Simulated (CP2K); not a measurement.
# RM1 run of C3H2O+ (SMILES [CH2+][C]=C=O)

What is the vertical doublet–quartet gap of C3H2O+ at RM1? 

Program for the calculation: CP2K 2026.2.

1 further run of the same task is left out (set aside as unsound or not needed).

### 1 The structure to begin with

C3H2O+ has 6 atoms, charge +1, and is taken as a doublet. As SMILES, `[CH2+][C]=C=O`. The shape is that of a GFN2-xTB optimisation.

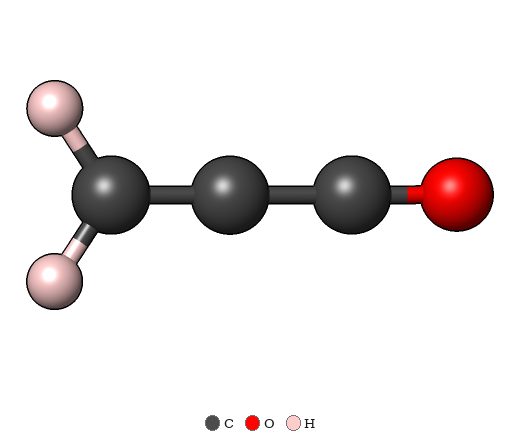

The structure, seen from a chosen angle (carbon dark grey, oxygen red, hydrogen pink).

### 2 Energy and gradient at RM1

Contents of job.inp:

```
&FORCE_EVAL
    METHOD QS
    &DFT
        CHARGE 1
        MULTIPLICITY 2
        UNRESTRICTED_KOHN_SHAM T
        &QS
            METHOD RM1
            EPS_DEFAULT 1.0E-10
            &SE
                &COULOMB
                    CUTOFF [angstrom] 50
                    RC_RANGE [angstrom] 0
                &END COULOMB
                &EXCHANGE
                    CUTOFF [angstrom] 50
                    RC_RANGE [angstrom] 0
                &END EXCHANGE
            &END SE
        &END QS
        &POISSON
            PERIODIC NONE
            POISSON_SOLVER ANALYTIC
        &END POISSON
        &SCF
            SCF_GUESS ATOMIC
            EPS_SCF 1.0E-07
            MAX_SCF 100
            &DIAGONALIZATION
                ALGORITHM STANDARD
            &END DIAGONALIZATION
            &MIXING
                METHOD DIRECT_P_MIXING
                ALPHA 0.4
            &END MIXING
        &END SCF
        &PRINT
            &MOMENTS
                PERIODIC F
                REFERENCE COM
                MAX_MOMENT 1
            &END MOMENTS
            &MO ON
                ENERGIES T
                OCCUPATION_NUMBERS T
                NDIGITS 6
                &EACH
                    QS_SCF 0
                &END EACH
                ADD_LAST NUMERIC
            &END MO
            &HIRSHFELD OFF
            &END HIRSHFELD
        &END PRINT
    &END DFT
    &SUBSYS
        &CELL
            ABC [angstrom] 14 16 13.8
            PERIODIC NONE
        &END CELL
        &COORD
            C      6.929435     9.399105     6.723550
            C      7.288625     8.221885     7.086950
            C      7.660195     7.016025     7.457360
            O      7.980925     5.979065     7.775850
            H      7.499205    10.020935     6.024150
            H      6.019075     9.893205     7.078540
        &END COORD
    &END SUBSYS
    &PRINT
        &FORCES ON
        &END FORCES
    &END PRINT
&END FORCE_EVAL
&GLOBAL
    PROJECT job
    RUN_TYPE ENERGY_FORCE
    PRINT_LEVEL MEDIUM
&END GLOBAL
```

The run is started by

```sh
OMP_NUM_THREADS=1 cp2k.psmp job.inp > job.out
```

Output:

```text
CP2K| version string:                                       CP2K version 2026.2
[...]
 GLOBAL| Method name                                                        CP2K
[...]
 GLOBAL| Run type                                                   ENERGY_FORCE
[...]
                             - Atoms:                                          6
[...]
                             - Spherical basis functions:                     18
[...]
 Number of electrons:                                                         10
[...]
     1 P_Mix/Diag. 0.40E+00    0.0     0.34123487       -20.2786759682 -2.03E+01
[...]
    32 DIIS/Diag.  0.88E-07    0.0     0.00000009       -26.0656381901 -1.71E-13
  *** SCF run converged in    32 steps ***
  Core-core repulsion energy [eV]:                           1038.45015617149920
  Core Hamiltonian energy [eV]:                             -1108.12759730708967
  Two-electron integral energy [eV]:                        -1279.20929024220618
  Electronic energy [eV]:                                   -1747.73224242819265
  Total energy [eV]:                                         -709.28208625669367
  Atomic reference energy [eV]:                               718.89664997392481
  Heat of formation [kcal/mol]:                               221.71712405065779
[...]
 SE_DIPOLE| Moment [Debye]          0.82127386      -2.68361222       0.82800444
 SE_DIPOLE| Derivative [a.u.]       0.00000000       0.00000000       0.00000000
 ENERGY| Total FORCE_EVAL ( QS ) energy [hartree]            -26.065638190091622
 FORCES| Atomic forces [hartree/bohr]
 FORCES|   Atom     x               y               z               |f|
 FORCES|      1 -1.04845631E-03  4.00069350E-03 -1.36253961E-03   4.35446017E-03
 FORCES|      2 -1.53553603E-03  5.26517717E-03 -1.68029465E-03   5.73614432E-03
 FORCES|      3 -1.52952617E-03  5.17559881E-03 -1.59006350E-03   5.62623989E-03
 FORCES|      4  5.52158545E-03 -1.81279943E-02  5.58510334E-03   1.97561500E-02
 FORCES|      5  2.90777757E-03  2.01903769E-03 -2.97936173E-03   4.62690825E-03
 FORCES|      6 -4.31584451E-03  1.66748708E-03  2.02715615E-03   5.05137496E-03
 FORCES| Sum    -3.12250226E-17 -6.80011603E-16  5.55111512E-17
 FORCES| Total atomic force                                       6.82987752E-16
[...]
```

It took 0.86 s on 1 thread of Intel Xeon 6975P-C (Granite Rapids), shared host; peak memory 0.18 GiB.

### 3 The quartet at the same level

Contents of qs.inp:

```
&FORCE_EVAL
   METHOD QUICKSTEP
   &DFT
      CHARGE 1
      MULTIPLICITY 4
      LSD T
      # Quickstep
      &QS
         METHOD RM1
         EPS_DEFAULT 1.0E-10
         &SE
            &COULOMB
               CUTOFF [angstrom] 50
               RC_RANGE [angstrom] 0
            &END
            &EXCHANGE
               CUTOFF [angstrom] 50
               RC_RANGE [angstrom] 0
            &END
         &END
      &END
      &POISSON
         PERIODIC NONE
         POISSON_SOLVER ANALYTIC
      &END
      # SCF settings
      &SCF
         SCF_GUESS ATOMIC
         EPS_SCF 1.0E-07
         MAX_SCF 80
         &DIAGONALIZATION
            ALGORITHM STANDARD
         &END
         &MIXING
            METHOD DIRECT_P_MIXING
            ALPHA 0.4
         &END
      &END
      # extra output
      &PRINT
         &MOMENTS
            PERIODIC F
            REFERENCE COM
            MAX_MOMENT 1
         &END
         &MO ON
            ENERGIES T
            OCCUPATION_NUMBERS T
            NDIGITS 6
            &EACH
               QS_SCF 0
            &END
            ADD_LAST NUMERIC
         &END
         &HIRSHFELD OFF
         &END
      &END
   &END
   &SUBSYS
      # vacuum box
      &CELL
         ABC [angstrom] 14 16 13.8
         PERIODIC NONE
      &END
      &COORD
         C      6.929435     9.399105     6.723550
         C      7.288625     8.221885     7.086950
         C      7.660195     7.016025     7.457360
         O      7.980925     5.979065     7.775850
         H      7.499205    10.020935     6.024150
         H      6.019075     9.893205     7.078540
      &END
   &END
   # extra output
   &PRINT
      &FORCES ON
      &END
   &END
&END

&GLOBAL
   PROJECT_NAME qs
   RUN_TYPE ENERGY_FORCE
   PRINT_LEVEL MEDIUM
&END
```

The run is started by

```sh
OMP_NUM_THREADS=1 cp2k.psmp -i qs.inp -o qs.out
```

Output:

```text
CP2K| version string:                                       CP2K version 2026.2
[...]
 GLOBAL| Method name                                                        CP2K
[...]
 GLOBAL| Run type                                                   ENERGY_FORCE
[...]
                             - Atoms:                                          6
[...]
                             - Spherical basis functions:                     18
[...]
 Number of electrons:                                                         11
[...]
     1 P_Mix/Diag. 0.40E+00    0.0     0.34528652       -20.2786759682 -2.03E+01
[...]
    28 DIIS/Diag.  0.81E-07    0.0     0.00000008       -25.9641300269 -2.10E-13
  *** SCF run converged in    28 steps ***
  Core-core repulsion energy [eV]:                           1038.45015617149920
  Core Hamiltonian energy [eV]:                             -1104.40230901681161
  Two-electron integral energy [eV]:                        -1281.13551163782972
  Electronic energy [eV]:                                   -1744.97006483572659
  Total energy [eV]:                                         -706.51990866422750
  Atomic reference energy [eV]:                               718.89664997392481
  Heat of formation [kcal/mol]:                               285.41445758865103
[...]
 SE_DIPOLE| Moment [Debye]          0.60254300      -1.96383731       0.60552421
 SE_DIPOLE| Derivative [a.u.]       0.00000000       0.00000000       0.00000000
 ENERGY| Total FORCE_EVAL ( QS ) energy [hartree]            -25.964130026926171
 FORCES| Atomic forces [hartree/bohr]
 FORCES|   Atom     x               y               z               |f|
 FORCES|      1 -4.29693263E-02  1.41503510E-01 -4.38320834E-02   1.54242853E-01
 FORCES|      2  4.28895019E-02 -1.40454517E-01  4.33327688E-02   1.53116653E-01
 FORCES|      3 -1.12849804E-02  3.68511674E-02 -1.13467877E-02   4.01759744E-02
 FORCES|      4  1.31106860E-02 -4.26801516E-02  1.31322596E-02   4.65396785E-02
 FORCES|      5  1.14396369E-03  2.43006168E-03 -2.01116752E-03   3.35539081E-03
 FORCES|      6 -2.88984488E-03  2.34992979E-03  7.25010290E-04   3.79460319E-03
 FORCES| Sum    -2.56739074E-16 -1.02695630E-15  5.20417043E-17
 FORCES| Total atomic force                                       1.05984080E-15
[...]
```

Wall time 0.88 s (1 thread of Intel Xeon 6975P-C (Granite Rapids), shared host); peak memory 0.18 GiB.

### 4 Outcome

Level: RM1.

| quantity | value |
| --- | --- |
| doublet: total energy | -26.06564 Eh |
| doublet: HOMO energy (highest over α and β) | -16.43 eV |
| doublet: heat of formation at this unrelaxed shape | 221.7 kcal/mol |
| doublet: largest force on an atom | 1.016 eV/Å |
| quartet: total energy | -25.96413 Eh |
| quartet: HOMO energy (highest over α and β) | -14.89 eV |
| quartet: heat of formation at this unrelaxed shape | 285.4 kcal/mol |
| quartet: largest force on an atom | 7.931 eV/Å |
| vertical energy of the quartet above the doublet | 2.762 eV |

What this shows: At this shape the quartet lies 2.76 eV (267 kJ/mol) above the doublet. The largest force (doublet) is 1.02 eV/Å: the shape isn't a stationary point for this species at this level.
